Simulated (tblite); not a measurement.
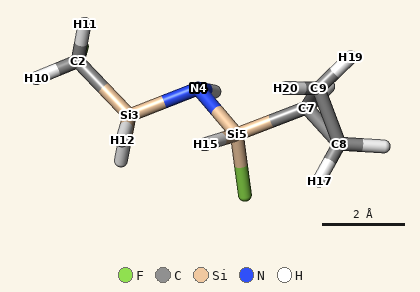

The structure as given in the input (stick view, seen at a tilt; atoms are numbered from 1 in the order of the input).

# Geometry relaxation, with input and output: C4H11F2NSi2 (part 1 of 2)

- system: C4H11F2NSi2
- method: GFN2-xTB geometry optimisation, gas phase (tblite 0.8.0)

It belongs to a series of runs on one base structure; here: H on Si replaced by cPr.

**The input**
```
{"job": {"kind": "relax", "xc": "GFN2-xTB", "basis": "xTB"}, "charge": 0, "multiplicity": 1}
F     -4.212200     0.054500    -1.629500
C     -3.748900     0.788300    -0.566700
Si    -2.363600    -0.164000     0.255300
N     -0.912000    -0.246300    -0.798800
Si     0.452800    -0.485700     0.366800
F      0.398900    -2.067600     0.962900
C      2.110500    -0.269700    -0.445900
C      3.282600    -0.391300     0.523400
C      2.916700     0.948600    -0.083900
H     -4.553900     0.950800     0.186700
H     -3.406200     1.761800    -0.960100
H     -1.955200     0.427500     1.544800
H     -2.881700    -1.508800     0.598900
H     -0.932600    -1.089000    -1.423500
H      0.244400     0.431500     1.494100
H      2.237400    -0.654500    -1.462800
H      3.042300    -0.562300     1.588500
H      4.162000    -0.925000     0.081400
H      3.629600     1.304700    -0.833100
H      2.483800     1.707100     0.598500
```

The first line tells a small driver script what to run in tblite; the rest is the geometry in Å.

Hardware: 1 CPU thread, shared host.

Launched with:
```bash
OMP_NUM_THREADS=1 python <driver script> task.json out
```

**What the program printed**
```
step      E/eV     max force
  0    -818.10891    2.232
  1    -818.34821    1.663
  2    -818.52965    1.021
  3    -818.56517    0.615
  4    -818.60999    0.372
  5    -818.62858    0.403
  6    -818.68121    0.458
  7    -818.70707    0.327
  8    -818.72987    0.284
  9    -818.74591    0.240
 10    -818.76272    0.260
 11    -818.78032    0.310
 12    -818.79523    0.324
 13    -818.80515    0.353
 14    -818.81235    0.203
 15    -818.81918    0.213
 16    -818.82578    0.176
 17    -818.83124    0.167
 18    -818.83550    0.146
 19    -818.83923    0.159
 20    -818.84467    0.210
 21    -818.85281    0.278
 22    -818.86207    0.249
 23    -818.86957    0.185
 24    -818.87526    0.213
 25    -818.88036    0.178
 26    -818.88626    0.197
 27    -818.89330    0.215
 28    -818.89886    0.378
 29    -818.90742    0.340
 30    -818.91497    0.290
 31    -818.92552    0.188
 32    -818.93152    0.181
 33    -818.93869    0.214
 34    -818.94557    0.230
 35    -818.95255    0.177
 36    -818.95748    0.136
 37    -818.96000    0.111
 38    -818.96190    0.119
 39    -818.96353    0.120
 40    -818.96739    0.115
 41    -818.96969    0.110
 42    -818.97231    0.092
 43    -818.97400    0.091
 44    -818.97575    0.097
 45    -818.97761    0.107
 46    -818.97961    0.089
 47    -818.98116    0.078
 48    -818.98217    0.063
 49    -818.98282    0.061
 50    -818.98333    0.057
 51    -818.98383    0.044
 52    -818.98431    0.059
 53    -818.98478    0.060
 54    -818.98523    0.051
 55    -818.98566    0.048
 56    -818.98609    0.049
 57    -818.98653    0.058
 58    -818.98693    0.055
 59    -818.98731    0.046
 60    -818.98769    0.045
 61    -818.98812    0.042
 62    -818.98851    0.050
 63    -818.98894    0.042
 64    -818.98927    0.038
 65    -818.98956    0.036
 66    -818.98980    0.031
 67    -818.99004    0.034
 68    -818.99026    0.039
 69    -818.99056    0.046
 70    -818.99098    0.047
 71    -818.99154    0.056
 72    -818.99212    0.052
 73    -818.99259    0.044
 74    -818.99292    0.046
 75    -818.99322    0.046
 76    -818.99349    0.039
 77    -818.99381    0.064
 78    -818.99421    0.058
 79    -818.99466    0.049
 80    -818.99497    0.055
 81    -818.99532    0.045
 82    -818.99566    0.042
 83    -818.99613    0.050
 84    -818.99673    0.062
 85    -818.99747    0.077
 86    -818.99739    0.154
 87    -818.99863    0.055
 88    -818.99913    0.052
 89    -819.00032    0.067
 90    -819.00093    0.070
 91    -819.00245    0.101
 92    -819.00361    0.081
 93    -819.00439    0.079
 94    -819.00483    0.090
 95    -819.00573    0.056
 96    -819.00622    0.047
 97    -819.00654    0.045
 98    -819.00675    0.036
 99    -819.00697    0.036
100    -819.00720    0.036
101    -819.00745    0.036
102    -819.00773    0.029
103    -819.00803    0.030
104    -819.00819    0.075
105    -819.00845    0.032
106    -819.00857    0.028
107    -819.00869    0.027
108    -819.00881    0.031
109    -819.00907    0.046
110    -819.00928    0.046
111    -819.00946    0.027
112    -819.00954    0.014
113    -819.00958    0.014
114    -819.00963    0.013
115    -819.00968    0.017
116    -819.00972    0.018
117    -819.00977    0.013
118    -819.00983    0.013
119    -819.00986    0.013
120    -819.00990    0.016
121    -819.00995    0.020
122    -819.01001    0.023
123    -819.01009    0.021
124    -819.01019    0.019
125    -819.01031    0.022
126    -819.01046    0.024
127    -819.01064    0.027
128    -819.01074    0.057
129    -819.01023    0.132
130    -819.01090    0.026
131    -819.01095    0.022
132    -819.01105    0.033
133    -819.01110    0.025
134    -819.01115    0.021
135    -819.01128    0.032
136    -819.01138    0.030
137    -819.01149    0.029
138    -819.01160    0.031
139    -819.01171    0.020
140    -819.01180    0.027
141    -819.01188    0.030
142    -819.01199    0.024
143    -819.01214    0.027
144    -819.01237    0.029
145    -819.01270    0.037
146    -819.01305    0.036
147    -819.01291    0.142
148    -819.01350    0.030
149    -819.01362    0.026
150    -819.01377    0.019
151    -819.01390    0.021
152    -819.01402    0.033
153    -819.01416    0.038
154    -819.01434    0.042
155    -819.01460    0.042
156    -819.01489    0.034
157    -819.01515    0.042
158    -819.01538    0.032
159    -819.01557    0.031
160    -819.01571    0.038
161    -819.01588    0.034
162    -819.01611    0.032
163    -819.01625    0.027
164    -819.01638    0.023
165    -819.01653    0.034
166    -819.01668    0.030
167    -819.01680    0.025
168    -819.01687    0.016
169    -819.01692    0.017
170    -819.01698    0.017
171    -819.01705    0.020
172    -819.01711    0.016
173    -819.01716    0.015
174    -819.01719    0.017
175    -819.01722    0.013
176    -819.01724    0.011
177    -819.01726    0.011
178    -819.01728    0.014
179    -819.01731    0.018
180    -819.01735    0.018
181    -819.01739    0.013
182    -819.01740    0.009
```

**Trajectory as extended XYZ (Å, eV, eV/Å), 11 of the 183 frames kept, from step=0 to step=182**
```
20
Properties=species:S:1:pos:R:3:forces:R:3 step=0 energy=-818.10891
F    -4.2122    0.0545   -1.6295   -0.3570   0.1170   0.0300
C    -3.7489    0.7883   -0.5667   -0.0500   0.7720   0.3040
Si   -2.3636   -0.1640    0.2553    1.1600  -0.9550  -0.0810
N    -0.9120   -0.2463   -0.7988    0.1570  -1.5530   1.5950
Si    0.4528   -0.4857    0.3668   -0.8460  -0.6830  -0.5340
F     0.3989   -2.0676    0.9629   -0.0340   1.4580  -0.4500
C     2.1105   -0.2697   -0.4459    0.1650   0.0380   0.2240
C     3.2826   -0.3913    0.5234    0.0260  -0.0810  -0.7960
C     2.9167    0.9486   -0.0839    0.4500  -0.3120   0.5220
H    -4.5539    0.9508    0.1867    0.2240  -0.1050  -0.8410
H    -3.4062    1.7618   -0.9601   -0.3530  -0.3020   0.0750
H    -1.9552    0.4275    1.5448   -0.4070   0.1780  -0.2780
H    -2.8817   -1.5088    0.5989    0.0750   0.2290  -0.1480
H    -0.9326   -1.0890   -1.4235   -0.1250   1.2950   0.5400
H     0.2444    0.4315    1.4941    0.2690  -0.3920  -0.1940
H     2.2374   -0.6545   -1.4628    0.1120   0.1120   0.4550
H     3.0423   -0.5623    1.5885    0.4080  -0.0110  -0.9280
H     4.1620   -0.9250    0.0814   -0.7730   0.6100   0.8980
H     3.6296    1.3047   -0.8331   -0.4870   0.1520   0.3480
H     2.4838    1.7071    0.5985    0.3880  -0.5670  -0.7410
20
Properties=species:S:1:pos:R:3:forces:R:3 step=18 energy=-818.83550
F    -4.3066    0.1032   -1.7167    0.1390  -0.0090  -0.0450
C    -3.7741    0.7540   -0.6206    0.0050  -0.0020  -0.0170
Si   -2.4819   -0.2874    0.3373   -0.0750   0.0430   0.0600
N    -0.9579   -0.3741   -0.4779   -0.0270   0.0170   0.0330
Si    0.5173   -0.5495    0.4017    0.0230   0.0630   0.0690
F     0.5415   -2.0208    1.0826   -0.0290  -0.0130  -0.0700
C     2.1553   -0.2973   -0.4741    0.0050  -0.0530   0.0920
C     3.3401   -0.4070    0.4565    0.0160   0.0180  -0.0330
C     2.9664    0.9184   -0.1068   -0.0490  -0.0210  -0.0560
H    -4.6286    0.9834    0.0205    0.0490   0.0150   0.0260
H    -3.3525    1.6972   -0.9783   -0.0690  -0.0360  -0.0960
H    -2.2431    0.5246    1.5299    0.0080  -0.0590   0.0800
H    -3.0589   -1.6007    0.6271    0.0200  -0.0060  -0.0140
H    -0.9771   -0.6238   -1.4528    0.0570   0.0380  -0.0360
H     0.4319    0.3375    1.5482   -0.0320   0.0190   0.0700
H     2.3100   -0.6739   -1.4799   -0.0480   0.0190   0.1070
H     3.1426   -0.5806    1.5056    0.0300  -0.0280  -0.0900
H     4.2411   -0.8851    0.1033   -0.0190  -0.0260  -0.0340
H     3.6028    1.3463   -0.8674   -0.0210   0.0200   0.0090
H     2.5263    1.6462    0.5587    0.0150   0.0010  -0.0560
20
Properties=species:S:1:pos:R:3:forces:R:3 step=36 energy=-818.95748
F    -3.9722   -0.0958   -1.8271   -0.0460   0.0600  -0.0410
C    -3.6850    0.7089   -0.7380    0.0010   0.0100  -0.0020
Si   -2.5452   -0.2676    0.4501   -0.0230   0.0640  -0.0010
N    -0.9535   -0.1600   -0.2083    0.0720   0.0190  -0.0430
Si    0.4994   -0.5351    0.6400    0.1300   0.0180   0.0340
F     0.4199   -2.0771    1.1235   -0.0100  -0.0420  -0.0240
C     2.0628   -0.3135   -0.3778    0.0500  -0.0130   0.0360
C     3.3963   -0.4156    0.3239   -0.0280  -0.0040   0.0150
C     2.9368    0.9011   -0.2011    0.0350  -0.0320   0.0140
H    -4.6411    0.9588   -0.2754   -0.0210  -0.0440  -0.0310
H    -3.2556    1.6274   -1.1444    0.0390  -0.0210   0.0250
H    -2.5178    0.3882    1.7563   -0.0300   0.0030   0.0070
H    -3.0879   -1.6229    0.4915    0.0360  -0.0720   0.0520
H    -0.8953   -0.0387   -1.2054    0.0370  -0.0050  -0.0560
H     0.4829    0.1904    1.8956    0.0500   0.0540   0.0760
H     2.0562   -0.7240   -1.3836   -0.0270   0.0390   0.0550
H     3.4006   -0.5485    1.3972   -0.0210  -0.0510  -0.0820
H     4.2117   -0.9242   -0.1744   -0.1140   0.0320   0.0110
H     3.4340    1.3113   -1.0690   -0.0550  -0.0260   0.0050
H     2.6481    1.6476    0.5233   -0.0750   0.0100  -0.0510
20
Properties=species:S:1:pos:R:3:forces:R:3 step=55 energy=-818.98566
F    -3.8532   -0.0852   -1.9370    0.0360  -0.0240  -0.0070
C    -3.6381    0.6753   -0.8020   -0.0220  -0.0130  -0.0130
Si   -2.5437   -0.2696    0.4552    0.0330   0.0100  -0.0060
N    -0.9167   -0.0472   -0.0822    0.0290  -0.0160  -0.0190
Si    0.5078   -0.5225    0.7678    0.0130  -0.0180   0.0060
F     0.3544   -2.0837    1.1660   -0.0030   0.0000   0.0110
C     2.0056   -0.3259   -0.3398    0.0020  -0.0030   0.0060
C     3.3827   -0.4250    0.2610   -0.0320  -0.0270  -0.0010
C     2.8887    0.8888   -0.2357   -0.0130  -0.0020  -0.0060
H    -4.6273    0.8904   -0.3952    0.0000   0.0200   0.0020
H    -3.1918    1.6101   -1.1499   -0.0240   0.0150   0.0390
H    -2.6711    0.3796    1.7608   -0.0070   0.0070   0.0070
H    -2.9642   -1.6694    0.4905   -0.0090   0.0020  -0.0110
H    -0.7965    0.1743   -1.0580   -0.0120   0.0160   0.0030
H     0.5827    0.1354    2.0615   -0.0030   0.0180  -0.0150
H     1.9131   -0.7404   -1.3385    0.0190   0.0120   0.0080
H     3.4585   -0.5693    1.3277    0.0220  -0.0170  -0.0060
H     4.1495   -0.9353   -0.3028   -0.0050   0.0000   0.0180
H     3.3185    1.2851   -1.1436   -0.0160   0.0150  -0.0040
H     2.6358    1.6451    0.4913   -0.0110   0.0070  -0.0110
20
Properties=species:S:1:pos:R:3:forces:R:3 step=73 energy=-818.99259
F    -3.6839   -0.0525   -1.9974    0.0090   0.0220  -0.0070
C    -3.6204    0.6640   -0.8163   -0.0080   0.0140  -0.0070
Si   -2.5372   -0.2618    0.4616    0.0160  -0.0160  -0.0070
N    -0.9037   -0.0466   -0.0542    0.0180   0.0270   0.0060
Si    0.5111   -0.5302    0.8053    0.0040   0.0040  -0.0030
F     0.3108   -2.0720    1.2467   -0.0010   0.0130   0.0070
C     1.9873   -0.3619   -0.3327    0.0020  -0.0160   0.0080
C     3.3798   -0.4368    0.2309   -0.0100  -0.0170  -0.0080
C     2.8494    0.8688   -0.2493    0.0020   0.0050  -0.0070
H    -4.6499    0.7828   -0.4756   -0.0080  -0.0300   0.0040
H    -3.2345    1.6515   -1.0801    0.0060   0.0060  -0.0020
H    -2.7078    0.3876    1.7623   -0.0170   0.0050   0.0250
H    -2.9296   -1.6685    0.4770   -0.0170  -0.0140   0.0110
H    -0.7632    0.3183   -0.9822   -0.0120  -0.0150  -0.0010
H     0.6344    0.1657    2.0780   -0.0130  -0.0210  -0.0170
H     1.8765   -0.7769   -1.3286   -0.0010   0.0020  -0.0010
H     3.4908   -0.5882    1.2934    0.0150   0.0050  -0.0010
H     4.1412   -0.9231   -0.3597    0.0060  -0.0400   0.0170
H     3.2441    1.2735   -1.1687    0.0140   0.0350  -0.0040
H     2.5996    1.6169    0.4866   -0.0060   0.0310  -0.0130
```

Cost: the GFN2-xTB geometry optimisation behind this (20 atoms in its input) needed 2.8 s of wall time on one thread of Arm Neoverse N1, with a peak memory of 0.18 GiB. The machine was shared with other jobs.
